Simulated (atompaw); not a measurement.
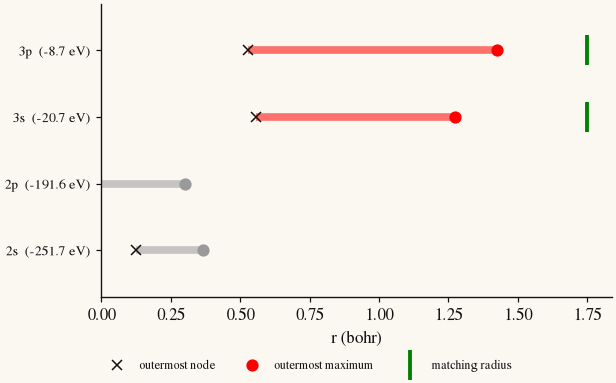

Outer shells of the all-electron reference atom: each bar runs from the outermost node (or the nucleus) to the outermost maximum of u(r); the tick is the radius chosen for the pseudo-wave. Shells without a tick have no pseudo-wave of their own. Levels, nodes and maxima are from ld1.x, scalar-relativistic.

- Radii against the shells: 3s: 1.75 bohr, outside the maximum; 3p: 1.75 bohr, outside the maximum.

Cl: pseudopotential generation

Chlorine (Cl, Z = 17), core [Ne], reference valence 3s2 3p5, valence charge 7. Computed at this level: PAW (atompaw) potential, LDA (PW92), scalar-relativistic, made with atompaw 4.2.0.5.

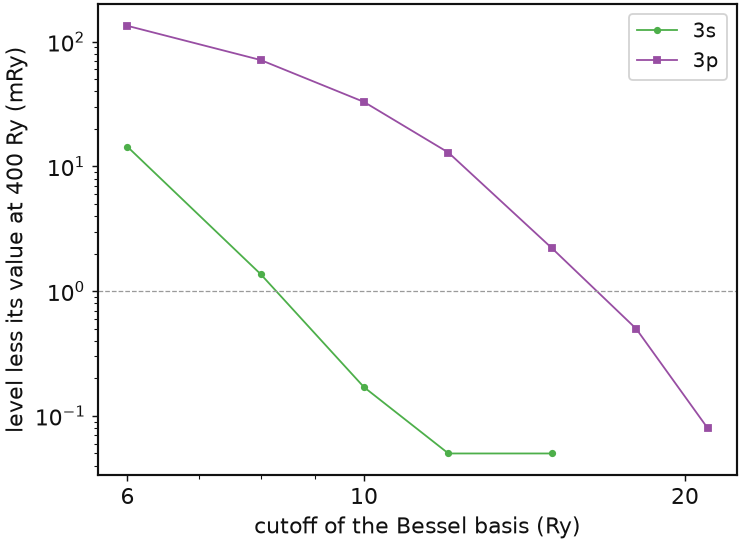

The pseudo-atom Hamiltonian at the reference potential is diagonalised in spherical Bessel functions (20 bohr box) up to the cutoff. Curves: distance of each valence level from its value at 400 Ry.

- Cutoffs for 10 and 1 mRy in the occupation-weighted sum of levels: 18 Ry and 21 Ry, on the ladder of cutoffs that was run.
- Cutoffs from which each level stays within 1 mRy: 3s: 10 Ry; 3p: 18 Ry.
- Hardest occupied shell: 3p: its level needs 18 Ry to come within 1 mRy, against 10 Ry for 3s.

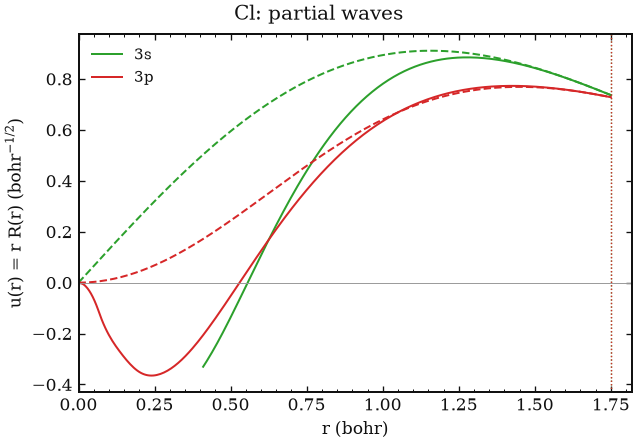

Partial waves u(r) = r R(r), all-electron (solid) and pseudo (dashed). Dotted lines mark the matching radii. The innermost oscillations of some all-electron curves aren't drawn. Pseudo-waves: 3s has no node; 3p has no node.

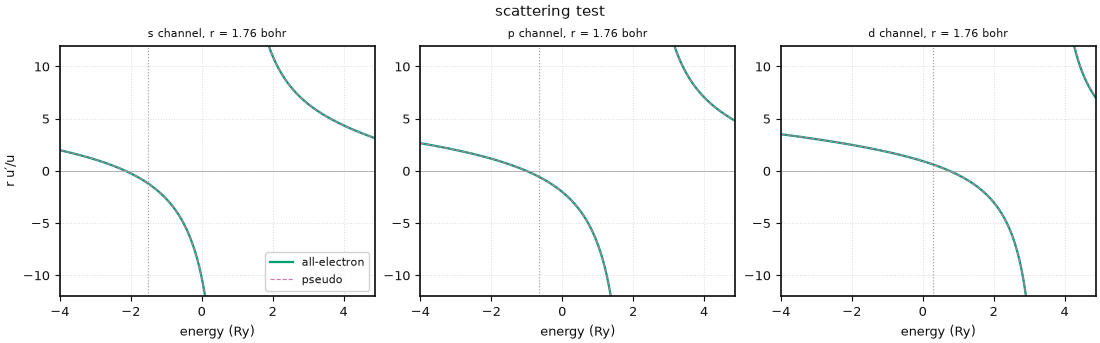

Logarithmic derivatives r u′/u at the test radius against energy, all-electron atom (solid) and pseudo-atom (dashed). Here u = r R(r). The dotted line marks the reference energy of the channel.

- Ghost states: the plot shows none: pseudo and all-electron curves have the same branches in all channels drawn. The separate test gives: no ghost state below the valence levels in the s, p, d, f channels.
- Zeros of the logarithmic derivative: s: all-electron -2.1 Ry, pseudo -2.1 Ry; p: all-electron -1.0 Ry, pseudo -1.0 Ry; d: all-electron 0.8 Ry, pseudo 0.8 Ry.

These pictures come from the run below.

### Input file
```
Cl 17
LDA-PW scalarrelativistic loggrid 1500 logderivrange -4 5 226
3 3 0 0 0 0
3 1 5
0 0 0
c
c
v
c
v
2
1.75 1.35 1.65 1.26
y
-0.2
n
y
3.3
n
y
0.3
y
2.5
n
custom polynom2 7 10 vanderbiltortho gaussian
3 0.5 troulliermartins
1.75
1.75
1.75
1.75
1.75
1.75
```

The lines that ask for output files, and the closing END, are left off the end of the input.

Launched with:
```bash
atompaw < Cl.input > Cl.log
```

### Output
```
 Completed calculations for Cl (AE)

 Exchange-correlation type: LDA, Perdew-Wang correlation

 Radial integration grid is logarithmic
 r0 =   4.7245608E-04 h =   8.0317534E-03   n =      1500 rmax =   8.0000000E+01

 Scalar relativistic calculation

 AEatom converged in  29 iterations
   nz     =  17.00
   delta  =       9.767435491620E-17

 All Electron Orbital energies:
  n  l      occupancy      energy
  1  0      2.0000000E+00 -2.0152806E+02
  2  0      2.0000000E+00 -1.8501110E+01
  3  0      2.0000000E+00 -1.5208652E+00
  2  1      6.0000000E+00 -1.4084105E+01
  3  1      5.0000000E+00 -6.3955447E-01

 Total energy
   Total                    :     -920.23429165795324

 ---
 Completed calculations for Cl (SC)

 Exchange-correlation type: LDA, Perdew-Wang correlation

 Radial integration grid is logarithmic
 r0 =   4.7245608E-04 h =   8.0317534E-03   n =      1500 rmax =   8.0000000E+01

 Scalar relativistic calculation

 SCatom converged in   1 iterations
   nz     =  17.00
   delta  =       9.045589091140E-17

 Valence Electron Orbital energies:
  n  l      occupancy      energy
   3  0      2.0000000E+00 -1.5208652E+00
   3  1      5.0000000E+00 -6.3955447E-01

 Total energy
   Total                    :     -920.23429166142716
   Valence                  :      -76.47538154809965

 PAW parameters:
       lmax =            2
         rc =    1.7624090472681320
        irc =         1025
   rc_shape =    1.3519559918365625
    rc_vloc =    1.6526992040832222
    rc_core =    1.2677899757668731
   Vloc: Norm-conserving Troullier-Martins with l= 3;e=   5.0000E-01
   Projector type: improved polynomial pseudization + Vanderbilt ortho.
   Gaussian compensation charge shape with gausstol =   1.0000E-04

 Number of basis functions     6
 No.   n  nodes  l      Energy         Cp coeff         Occ
  1    3    2    0   -0.1520865E+01  0.1479930E+03  0.2000000E+01
  2  999    3    0   -0.2000000E+00  0.9924701E+01  0.0000000E+00
  3    3    1    1   -0.6395545E+00  0.1465900E+02  0.5000000E+01
  4  999    2    1    0.3300000E+01  0.7658658E+00  0.0000000E+00
  5  999    0    2    0.3000000E+00 -0.1292460E+02  0.0000000E+00
  6  999    1    2    0.2500000E+01 -0.8448084E+00  0.0000000E+00

 Eigenvalues of overlap operator (in the basis of projectors):
    1        1.26090878E-02
    2        2.77193548E-01
    3        3.97868739E-01
    4        2.01440446E+01
    5        1.81297707E+02
    6        2.34865287E+02

 Orbital leakage outside PAW augmentation regions
   orb  is_core?  %out_of_sphere
   1 0    T           0.00
   2 0    T           0.00
   3 0    F          30.42
   2 1    T           0.01
   3 1    F          46.93

 Summary of PAW energies
   Total valence energy     :    -76.47543071328852
   Smooth energy            :     57.68935657646217
   One center               :   -134.16478728975068
   Smooth kinetic           :     11.26070248122441
   Vloc energy              :      1.90239021934760
   Smooth exch-corr         :     -6.61875010103812
   One-center xc            :    -46.80830058722064

  Detected negative values for pseudo core + nhat
    which may cause trouble
  Please try reducing rc_core and or adjusting compensation charge shape
```

### Results in brief

- outcome: generated
- cutoffs needed: 18 Ry and 21 Ry (the cutoffs, on a coarse ladder, from which the occupation-weighted sum of valence levels, in a spherical-Bessel basis at the reference potential, stays within 10 and 1 mRy of its value at 400 Ry); ghost states and empty shells don't enter this sum
- ghost test: no ghost state below the valence levels in the s, p, d, f channels (spherical-Bessel basis up to 400 Ry, 20 bohr box)
- lowest eigenvalue of the overlap operator S in a Bessel basis (separate test): 0.056 (s channel)
- overlap eigenvalues printed by atompaw (projector basis): 0.0126, 0.277, 0.398, 20.1, 181, 235
- warning: the pseudo core plus compensation charge is negative at some radii, so no UPF file was written
- share of each valence orbital outside the PAW sphere: 3s 30 %, 3p 47 %
- range over which the phases arctan(r u′/u) at the test radius agree within 0.05 rad (a looser test near the poles than one of phase shifts): s: over the whole range computed; p: over the whole range computed; d: over the whole range computed
- valence energy, all-electron and PAW: −76.4754 and −76.4754 Ry
- hardware: 1 CPU thread, shared host
- wall time: 1.1 s
